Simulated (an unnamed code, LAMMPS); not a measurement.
# An extra electron or hole in glassy 58ZnO-42GeO2 (mol %) (104 atoms), part 3 of 3

Does an extra electron or hole in glassy 58ZnO-42GeO2 (mol %) (104 atoms) stay spread out, or do the atoms trap it?

unnamed code; Kohn-Sham DFT, LDA, PAW (set soft_2), plane waves.

The cell: 25 Zn, 18 Ge and 61 O. The quench rate of 200 K/ps is many orders above laboratory rates. The network of bonds at the start is that of the classical potential that made the cell. Sampling is at Γ alone, for a cell whose shortest periodic width is 11 Å.

So far. Step 6 (An extra electron, atoms relaxed): The relaxation converged after 3 steps, 0.0122 eV below its start, with a largest force component of 0.019 eV/Å. Step 6 (An extra electron, atoms relaxed): An extra electron, atoms relaxed: the energy stands 6.09 eV above that of the reference. An odd electron should give 1 μB; this run ended with the carrier shared between both spins.

## (7) An extra electron, levels at the relaxed geometry

A single point at the new geometry gives levels and spin density.

File input.yaml:

```yaml
crystal:
  lattice:
    - [11.28964, 0.0, 0.0]
    - [0.0, 11.28964, 0.0]
    - [0.0, 0.0, 11.28964]
  atoms:
    - { symbol: Zn, position: [0.28909, 0.81009, 0.13082] }
    - { symbol: Zn, position: [0.86373, 0.56114, 0.0436] }
    - { symbol: Zn, position: [0.26976, 0.41527, 0.67656] }
    - { symbol: Zn, position: [0.29643, 0.94483, 0.87627] }
    - { symbol: Zn, position: [0.96368, 0.48956, 0.75189] }
    - { symbol: Zn, position: [0.39391, 0.2539, 0.50162] }
    [... 92 atom lines left out ...]
    - { symbol: O, position: [0.88205, 0.84621, 0.05435] }
    - { symbol: O, position: [0.85404, 0.38601, 0.66085] }
    - { symbol: O, position: [0.28779, 0.10689, 0.91206] }
    - { symbol: O, position: [0.42914, 0.37187, 0.61353] }
    - { symbol: O, position: [0.21351, 0.24486, 0.66888] }
    - { symbol: O, position: [0.23131, 0.57336, 0.00644] }
total_charge: -1
kpoints:
  mp_grid: { grid: [1, 1, 1] }
hamiltonian:
  xc: lda
scf:
  occupations: { method: fermi_dirac, width: 0.01 }
  lower_state_search: "off"
output:
  forces: true
  stress: true
  populations: true
  dos:
    method: { smearing: { sigma: 0.1 } }
    de: 0.1
    projected: { site_lists: { Ge: [Ge], O: [O], Zn: [Zn] } }
  eigenvalues: true
  write_density: true
  write_potential: true
  volumetric_format: npy
magnetization:
  spin_polarized: true
  initial_magnetization: 1
```

Started as:

```sh
dft run input.yaml --threads 4 --pin off --max-ram 8192MiB --backend cpu --events-out ev --progress --plain --runs-dir out
```

Numbers of over 12 decimals in the logs are rounded to 6 here.

The program printed:

```text
[...]
Crystal: 104 atoms, lattice volume = 1438.932 Å³
Basis set: ecut = 420 eV, 28113 PW (Γ)
Bands: 564, of which v1, the nominal top of the filled ones, is band 460 counted from 1 (459 counted from 0)
Symmetry: 1 space group operations
[...]
k-points: 1
[...]
Starting moments: Σ|m| = 1 μB on 104 of 104 sites
[...]
SCF iter   1: F=—  HF=-190929.714080 eV  |F-HF|=—  |Δ(HF+E_count)|=         —  Δρ=4.48e-2 (↑4.34e-2 ↓4.48e-2)  dr2=8.80e1  dr2_m=1.60e-2  M=1.000 μB ∫|m|=1.015 μB  β_m=1.00  ethr=3.10e-3  ⟨swp⟩=6.0  Hψ=4288  notcnv=0  defer=60
[...]
SCF iter   2: F=—  HF=-190910.223493 eV  |F-HF|=—  |Δ(HF+E_count)|=         —  Δρ=2.54e-2 (↑2.54e-2 ↓2.54e-2)  dr2=3.24e1  dr2_m=2.77e-3  M=0.631 μB ∫|m|=0.670 μB  β_m=0.30  ethr=3.10e-3  ⟨swp⟩=2.0  Hψ=1912  notcnv=0  defer=196
[...]
SCF iter   8: F=—  HF=-190898.952747 eV  |F-HF|=—  |Δ(HF+E_count)|=   2.63e-3  Δρ=3.04e-4 (↑2.97e-4 ↓3.04e-4)  dr2=3.01e-3  dr2_m=3.73e-4  M=0.225 μB ∫|m|=0.247 μB  β_m=0.30  ethr=1.27e-6  ⟨swp⟩=2.0  Hψ=1840  notcnv=0  defer=198
[...]
SCF iter  10: F=—  HF=-190898.957008 eV  |F-HF|=—  |Δ(HF+E_count)|=   2.80e-3  Δρ=7.94e-5 (↑7.94e-5 ↓7.21e-5)  dr2=2.61e-4  dr2_m=2.59e-5  M=0.096 μB ∫|m|=0.106 μB  β_m=0.78  ethr=2.05e-7  ⟨swp⟩=2.0  Hψ=1556  notcnv=0  defer=198
[...]
SCF iter  18: F=-190898.955000 eV  HF=-190898.955000 eV  |F-HF|=2.15e-9  |Δ(HF+E_count)|=   1.83e-9  Δρ=4.24e-7 (↑3.24e-7 ↓4.24e-7)  dr2=2.86e-9  dr2_m=1.26e-9  M=0.001 μB ∫|m|=0.001 μB  β_m=0.81  ethr=3.94e-12  ⟨swp⟩=5.0  Hψ=6277  notcnv=0
SCF iter  19: F=-190898.955000 eV  HF=-190898.955000 eV  |F-HF|=1.69e-9  |Δ(HF+E_count)|=   4.48e-9  Δρ=2.84e-7 (↑2.84e-7 ↓2.13e-7)  dr2=2.49e-9  dr2_m=1.90e-10  M=0.000 μB ∫|m|=0.000 μB  ethr=1.00e-12  ⟨swp⟩=5.0  Hψ=5414  notcnv=0
[...]
SCF 1 converged in 19 iterations: F = -190898.955000 eV  dr2 = 2.49e-9
[...]
SCF converged after 19 iterations
Magnetization: 0.0003 μB (459.5001 up, 459.4999 down)
Absolute magnetization: 0.0003 μB (∫|ρ↑−ρ↓|, with the PAW one-centre terms)
[...]
Per-site moments (μB) at R_I (Å): [(1.0281895585182611e-6, 0.761272), (4.742231828885498e-7, 0.792344), (4.371239345251483e-7, 0.822005), (8.722167414300836e-7, 0.723066), (6.386900891105324e-7, 0.796321), [...]
Free energy (F): -190898.955000 eV
[...]
Internal energy: -190898.941137 eV  (E = F + TS)
E sigma→0 (E₀):  -190898.948069 eV
Entropy (-TS):   -0.013863 eV (-0.133 meV/atom)
Fermi energy:    6.094218 eV
[...]
Σ components = -190898.955000   (vs F -190898.955000, Δ=0.00e0)
--- Forces (eV/Å), atoms counted from 1 ---
  atom   1  Zn     0.00614108     0.01703862     0.01520849
  atom   2  Zn    -0.00663114    -0.00177689     0.00599703
  atom   3  Zn     0.00375774     0.00267422    -0.00084873
  atom   4  Zn     0.00726351    -0.01775481     0.00469991
[...]
atom 104  O      0.00660441    -0.01240219     0.00541920
  max |Σ_I F_I| component: 8.79e-5 eV/Å
--- Stress (GPa, compression-positive) ---
       -4.568324      -0.857612      -0.630447
       -0.857612      -2.723284      -0.915034
       -0.630447      -0.915034      -2.179645
  P = ⅓ Tr σ = -3.1571 GPa (-31.571 kbar)
--- Band table (eV) ---
[...]
--- Löwdin populations: 104 sites ---
  site symbol       q [e]    m [muB]
     0     Zn     10.5605     0.0000
     1     Zn     10.5285     0.0000
     2     Zn     10.5379     0.0000
[...]
103      O      6.7294     0.0000
  spilling = 0.007225 (of n_electrons = 919.000000)
```

Elapsed: 72 s, on 4 threads of Intel Xeon Platinum 8375C at 2.90GHz (Ice Lake), shared host; peak memory 3.9 GiB.

An extra electron, levels at the relaxed geometry: the energy stands 6.09 eV above that of the reference. An odd electron should give 1 μB; this run ended with the carrier shared between both spins.

The levels nearest the highest filled one (over half full), pooled over k-points and spins:

```csv
level less the highest filled one (eV),occupation
-1.04,1
-1.04,1
0,0.5
0,0.5
1.74,0
1.74,0
1.88,0
1.88,0
```

## (8) Neutral at the geometry of the electron

The neutral cell at the new geometry gives the energy of that geometry without the charge.

File input.yaml:

```yaml
crystal:
  lattice:
    - [11.28964, 0.0, 0.0]
    - [0.0, 11.28964, 0.0]
    - [0.0, 0.0, 11.28964]
  atoms:
    [... the 104 atom lines of step 7 ...]
kpoints:
  mp_grid: { grid: [1, 1, 1] }
hamiltonian:
  xc: lda
scf:
  occupations: { method: fixed }
output:
  forces: true
  stress: true
  populations: true
  dos:
    method: { smearing: { sigma: 0.1 } }
    de: 0.1
    projected: { site_lists: { Ge: [Ge], O: [O], Zn: [Zn] } }
  eigenvalues: true
```

The program printed:

```text
[...]
Crystal: 104 atoms, lattice volume = 1438.932 Å³
Basis set: ecut = 420 eV, 28113 PW (Γ)
Bands: 563, of which v1, the nominal top of the filled ones, is band 459 counted from 1 (458 counted from 0)
Symmetry: 1 space group operations
[...]
k-points: 1
[...]
SCF iter   1: F=—  HF=-190905.983745 eV  |F-HF|=—  |Δ(HF+E_count)|=         —  Δρ=1.61e-2  dr2=3.31e0  ethr=1.77e-3  ⟨swp⟩=5.0  Hψ=1920  notcnv=0  defer=101
[...]
SCF iter  10: F=—  HF=-190905.035999 eV  |F-HF|=—  |Δ(HF+E_count)|=   6.85e-7  Δρ=8.44e-6  dr2=8.58e-7  ethr=1.57e-10  ⟨swp⟩=2.0  Hψ=924  notcnv=0  defer=98
SCF iter  11: F=-190905.035999 eV  HF=-190905.035999 eV  |F-HF|=6.62e-8  |Δ(HF+E_count)|=   1.58e-7  Δρ=1.66e-6  dr2=6.90e-8  ethr=1.09e-11  ⟨swp⟩=10.0  Hψ=2874  notcnv=0
SCF 1 converged in 11 iterations: F = -190905.035999 eV  dr2 = 6.90e-8
[...]
SCF converged after 11 iterations
Free energy (F): -190905.035999 eV
[...]
Internal energy: -190905.035999 eV  (E = F + TS)
E sigma→0 (E₀):  -190905.035999 eV
Fermi energy:    5.061467 eV
[...]
Σ components = -190905.035999   (vs F -190905.035999, Δ=0.00e0)
--- Forces (eV/Å), atoms counted from 1 ---
  atom   1  Zn    -0.02986165     0.00283417    -0.02992175
  atom   2  Zn    -0.00554187    -0.02299455     0.01742028
  atom   3  Zn     0.00297514     0.02009675    -0.00500930
  atom   4  Zn     0.03788005    -0.01698989    -0.06014510
[...]
atom 104  O      0.05461315    -0.03631936     0.05003651
  max |Σ_I F_I| component: 6.88e-5 eV/Å
--- Stress (GPa, compression-positive) ---
       -5.108964      -0.866671      -0.623103
       -0.866671      -3.186018      -0.971232
       -0.623103      -0.971232      -2.595256
  P = ⅓ Tr σ = -3.6301 GPa (-36.301 kbar)
--- Band table (eV) ---
[...]
--- Löwdin populations: 104 sites ---
  site symbol       q [e]
     0     Zn     10.5290
     1     Zn     10.5111
     2     Zn     10.5274
[...]
103      O      6.7245
  spilling = 0.007188 (of n_electrons = 918.000000)
```

Wall time 23 s (4 threads); peak memory 2.3 GiB; 86 s of CPU time.

Neutral at the geometry of the electron: the energy stands 0.00909 eV above that of the reference.

## (9) An extra hole, atoms held

The electron count changes by one with the atoms held: a vertical process, on a uniform background, with spin and a narrow Fermi–Dirac smearing. Its energy against the neutral cell hangs on the program's zero of potential.

Changes to input.yaml since step 8:

```diff
@@ -6,3 +6,4 @@
   atoms:
-    [... the 104 atom lines of step 7 ...]
+    [... the 104 atom lines of step 4 ...]
+total_charge: 1
 kpoints:
@@ -12,3 +13,4 @@
 scf:
-  occupations: { method: fixed }
+  occupations: { method: fermi_dirac, width: 0.01 }
+  lower_state_search: "off"
 output:
@@ -22 +24,7 @@
   eigenvalues: true
+  write_density: true
+  write_potential: true
+  volumetric_format: npy
+magnetization:
+  spin_polarized: true
+  initial_magnetization: 1
```

The program printed:

```text
[...]
Crystal: 104 atoms, lattice volume = 1438.932 Å³
Basis set: ecut = 420 eV, 28113 PW (Γ)
Bands: 563, of which v1, the nominal top of the filled ones, is band 459 counted from 1 (458 counted from 0)
Symmetry: 1 space group operations
[...]
k-points: 1
[...]
Starting moments: Σ|m| = 1 μB on 104 of 104 sites
[...]
SCF iter   1: F=—  HF=-190945.810715 eV  |F-HF|=—  |Δ(HF+E_count)|=         —  Δρ=5.00e-2 (↑4.69e-2 ↓5.00e-2)  dr2=1.07e2  dr2_m=6.87e-1  M=1.000 μB ∫|m|=1.082 μB  β_m=1.00  ethr=3.10e-3  ⟨swp⟩=6.0  Hψ=4254  notcnv=0  defer=110
[...]
SCF iter   2: F=—  HF=-190922.323378 eV  |F-HF|=—  |Δ(HF+E_count)|=         —  Δρ=2.97e-2 (↑2.74e-2 ↓2.97e-2)  dr2=3.96e1  dr2_m=5.60e-1  M=0.134 μB ∫|m|=0.315 μB  β_m=0.30  ethr=3.10e-3  ⟨swp⟩=2.0  Hψ=1919  notcnv=0  defer=195
[...]
spin=Collinear: Kerker preconditioning applied to the charge; magnetization (m = ρ↑ − ρ↓) channel mixes plain (no charge-response kernel on spin).
SCF iter   3: F=—  HF=-190917.393227 eV  |F-HF|=—  |Δ(HF+E_count)|=    4.93e0  Δρ=2.04e-2 (↑1.91e-2 ↓2.04e-2)  dr2=2.14e1  dr2_m=2.83e-1  M=0.164 μB ∫|m|=0.309 μB  β_m=0.30  ethr=3.10e-3  ⟨swp⟩=1.5  Hψ=1297  notcnv=0  defer=194
SCF iter   4: F=—  HF=-190912.845171 eV  |F-HF|=—  |Δ(HF+E_count)|=    4.55e0  Δρ=1.15e-2 (↑1.05e-2 ↓1.15e-2)  dr2=1.36e1  dr2_m=1.26e-1  M=0.494 μB ∫|m|=0.577 μB  β_m=0.30  ethr=2.33e-3  ⟨swp⟩=2.0  Hψ=949  notcnv=0  defer=194
[...]
SCF iter  12: F=—  HF=-190909.760478 eV  |F-HF|=—  |Δ(HF+E_count)|=   6.21e-2  Δρ=1.18e-3 (↑1.15e-3 ↓1.18e-3)  dr2=1.11e-1  dr2_m=8.56e-3  M=0.996 μB ∫|m|=1.083 μB  β_m=0.30  ethr=2.80e-5  ⟨swp⟩=2.0  Hψ=1310  notcnv=0  defer=194
[...]
SCF iter  15: F=—  HF=-190909.787212 eV  |F-HF|=—  |Δ(HF+E_count)|=   1.28e-2  Δρ=1.59e-3 (↑3.16e-4 ↓1.59e-3)  dr2=8.95e-2  dr2_m=7.28e-3  M=1.000 μB ∫|m|=1.120 μB  β_m=0.36  ethr=1.05e-5  ⟨swp⟩=4.0  Hψ=1571  notcnv=0  defer=194
[...]
SCF iter  28: F=-190909.776061 eV  HF=-190909.776061 eV  |F-HF|=1.18e-8  |Δ(HF+E_count)|=  9.90e-10  Δρ=7.43e-7 (↑2.01e-7 ↓7.43e-7)  dr2=1.57e-8  dr2_m=1.40e-9  M=1.000 μB ∫|m|=1.123 μB  β_m=0.59  ethr=1.01e-11  ⟨swp⟩=6.0  Hψ=5893  notcnv=0
SCF iter  29: F=-190909.776061 eV  HF=-190909.776061 eV  |F-HF|=2.27e-9  |Δ(HF+E_count)|=  4.07e-10  Δρ=3.45e-7 (↑1.03e-7 ↓3.45e-7)  dr2=2.94e-9  dr2_m=3.14e-10  M=1.000 μB ∫|m|=1.123 μB  ethr=1.71e-12  ⟨swp⟩=5.0  Hψ=5393  notcnv=0
SCF 1 converged in 29 iterations: F = -190909.776061 eV  dr2 = 2.94e-9
[...]
SCF converged after 29 iterations
Magnetization: 0.9997 μB (458.9999 up, 458.0001 down)
Absolute magnetization: 1.1251 μB (∫|ρ↑−ρ↓|, with the PAW one-centre terms)
[...]
Per-site moments (μB) at R_I (Å): [(5.219564774771556e-5, 0.759126), (0.00293229, 0.792169), (0.072379, 0.821629), (0.00560968, 0.721672), (0.00224003, 0.795380), [...]
Free energy (F): -190909.776061 eV
[...]
Internal energy: -190909.774560 eV  (E = F + TS)
E sigma→0 (E₀):  -190909.775311 eV
Entropy (-TS):   -0.001502 eV (-0.014 meV/atom)
Fermi energy:    4.462155 eV
[...]
Σ components = -190909.776061   (vs F -190909.776061, Δ=0.00e0)
--- Forces (eV/Å), atoms counted from 1 ---
  atom   1  Zn    -0.03161521    -0.01361099     0.05204930
  atom   2  Zn    -0.05717017    -0.01107418     0.08842360
  atom   3  Zn    -0.20572343    -0.19296568     0.17258621
  atom   4  Zn     0.09884328     0.23885194     0.41683121
[...]
atom 104  O     -0.03735908    -0.01738968    -0.12162093
  max |Σ_I F_I| component: 6.66e-5 eV/Å
--- Stress (GPa, compression-positive) ---
       -4.997737      -0.851606      -0.633470
       -0.851606      -2.867440      -0.892822
       -0.633470      -0.892822      -2.289539
  P = ⅓ Tr σ = -3.3849 GPa (-33.849 kbar)
--- Band table (eV) ---
[...]
--- Löwdin populations: 104 sites ---
  site symbol       q [e]    m [muB]
     0     Zn     10.5248    -0.0000
     1     Zn     10.5051     0.0025
     2     Zn     10.4752     0.0572
[...]
103      O      6.7255    -0.0002
  spilling = 0.007102 (of n_electrons = 917.000000)
```

Wall time 76 s (4 threads); peak memory 3.9 GiB.

An extra hole, atoms held: the energy stands 4.73 eV below that of the reference, with a moment of 1.00 μB.

The levels nearest the highest filled one (over half full), pooled over k-points and spins:

```csv
level less the highest filled one (eV),occupation
-0.0963,1
-0.0867,1
-0.0474,1
0,0.986
0.0848,0.014
1.69,0
1.70,0
3.45,0
```

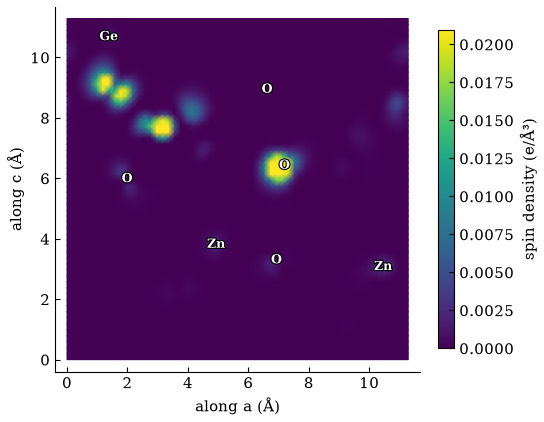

Spin density in the ac plane at fractional y = 0.463, with atoms of Zn and Ge and O within 0.2 Å of it.

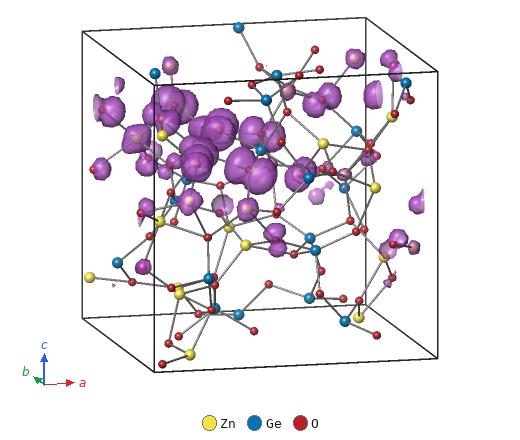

Surface of spin density = 0.0091 e/Å³, which holds about 70 % of the integral of its size.

## (10) An extra hole, atoms relaxed

The atoms now respond to the charge; the energy gained comes from screening by the atoms, from trapping if the charge localises, and from any strain left in the reference.

Input and log are left out; they have the form of those shown for this kind of step.

Elapsed: 3.6 min, on 4 threads of Intel Xeon Platinum 8375C at 2.90GHz (Ice Lake), shared host; peak memory 3.9 GiB; 14 min of CPU time.

The relaxation converged after 7 steps, 0.182 eV below its start, with a largest force component of 0.048 eV/Å.

An extra hole, atoms relaxed: the energy stands 4.91 eV below that of the reference, with a moment of 1.00 μB.

## (11) An extra hole, levels at the relaxed geometry

A single point at the new geometry gives levels and spin density.

Input and log are left out; they have the form of those shown for this kind of step.

Elapsed: 68 s, on 4 threads of Intel Xeon Platinum 8375C at 2.90GHz (Ice Lake), shared host; peak memory 3.9 GiB.

An extra hole, levels at the relaxed geometry: the energy stands 4.91 eV below that of the reference, with a moment of 1.00 μB.

The surroundings of O102, which holds the most spin, nearest first, numbered as they follow in the input and with coordinates relative to it.

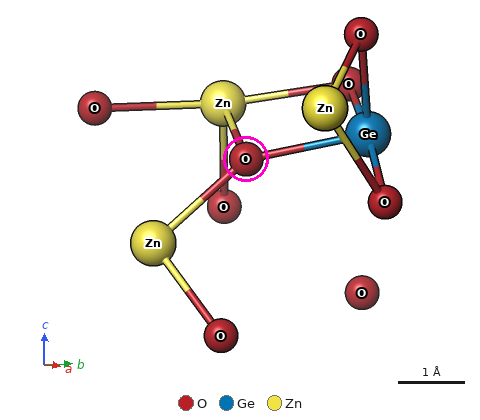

The atoms of the table, within 3.2 Å (arrows a, b, c point along x, y, z); some may hide others; the central atom is ringed.

```csv
atom,x,y,z,distance (Å),Löwdin charge (e),moment (μB)
O102,0.00,0.00,0.00,0.00,-0.91,0.18
Ge28,0.92,1.59,0.43,1.89,1.36,0.00
Zn6,-0.39,-1.35,-1.29,1.91,1.49,0.01
Zn3,-1.77,0.46,0.72,1.96,1.56,0.10
O71,-0.69,2.05,1.08,2.41,-0.89,0.14
O53,2.38,1.19,-0.49,2.70,-0.93,0.03
O103,-2.38,-1.40,0.62,2.83,-1.16,0.07
O57,1.76,1.02,2.02,2.86,-0.80,0.00
O90,0.88,-0.79,-2.61,2.87,-0.96,0.01
Zn9,2.96,-0.16,0.99,3.13,1.47,0.00
O50,-2.82,1.05,-0.93,3.15,-0.98,0.00
O86,-0.58,2.31,-2.09,3.17,-0.97,0.00
```

The distance from O102 to O71 changes most, from 2.47 Å in the neutral cell to 2.41 Å.

The levels nearest the highest filled one (over half full), pooled over k-points and spins:

```csv
level less the highest filled one (eV),occupation
-0.221,1
-0.124,1
-0.0158,1
0,1
0.172,0
1.50,0
1.51,0
3.25,0
```

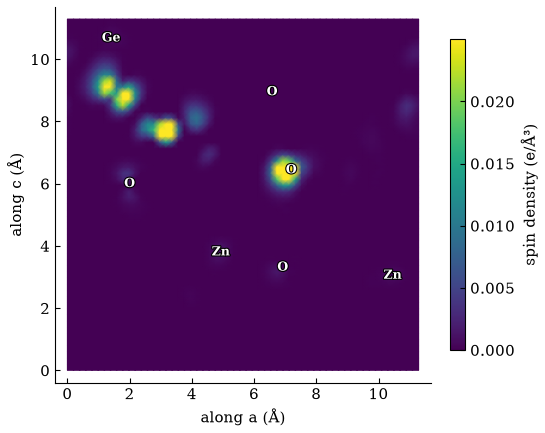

Spin density in the ac plane at fractional y = 0.462, with atoms of Zn and Ge and O within 0.2 Å of it.

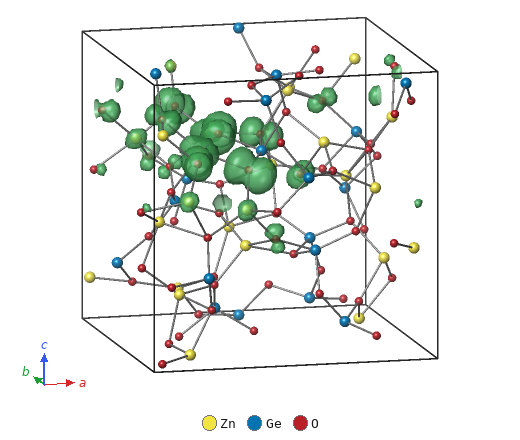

Surface of spin density = 0.013 e/Å³, which holds about 70 % of the integral of its size.

## (12) Neutral at the geometry of the hole

The neutral cell at the new geometry gives the energy of that geometry without the charge.

Input and log are left out; they have the form of those shown for this kind of step.

The job ended after 24 s (4 threads of Intel Xeon Platinum 8375C at 2.90GHz (Ice Lake), shared host; peak memory 2.3 GiB).

Neutral at the geometry of the hole: the energy stands 0.218 eV above that of the reference.

## (13) Energies and spread of the extra charge

Energies are differences within one cell and functional; the shift is the gain plus the neutral cell's energy at the new geometry, that is how much cheaper the vertical process becomes there. The spread is the participation number of the site moments (1/Σw², over the spin inside atomic spheres), with the atom that holds the largest share and the spin that the spheres hold in all.

```csv
carrier,"charged less neutral, atoms held (eV)",gain on relaxing (eV),"neutral cell at that geometry, less the reference (eV)",shift of the vertical energy (eV),"spread, atoms held","spread, relaxed"
electron,6.102,0.012,0.009,0.021,-,-
hole,-4.731,0.182,0.218,0.400,15; O102 14 % of 0.92 μB,10; O102 20 % of 0.92 μB
```

## (14) Findings

The extra electron gains 0.012 eV as the atoms relax: so small a gain shows no trapping at this level. The cell with the electron keeps a moment of only 0.00 μB where one unpaired electron should give 1 μB: the carrier is shared between both spins, which can hide trapping. The extra hole gains 0.18 eV as the atoms relax, and its spin goes from about 15 to 10 atoms: a partial localisation as the atoms move, with the largest share on O102. Adding the two vertical energies gives 1.37 eV, against a gap of 1.06 eV in the neutral cell. The zero of the potential cancels in this sum; the excess isn't taken apart here: charging of a small cell, filling of bands on a coarse mesh and the attraction to the background can all enter.

Caveats: Single energies of charged cells hang on the program's zero of potential. In the spin-polarised runs the search for a state of lower energy was switched off. No distortion was seeded, so a trapped state behind a barrier can't be found. Local and local or semilocal functionals favour spread-out charges, so trapping can be missed. The pressure of -3.3 GPa says that the cell would shrink at this level of theory. Charged cells carry a uniform background, with no correction for images.

The DFT runs together took 16 min of wall time.

[Logs are printed without paths, hosts, clocks, repeated set-up lines and the standing remarks that a program may print on its own settings, such as how far it seeks lower states.]

[Hosts, paths, dates, database ids (printed as entryN), source tags and the programs' standing remarks are cut or masked in the printed files.]
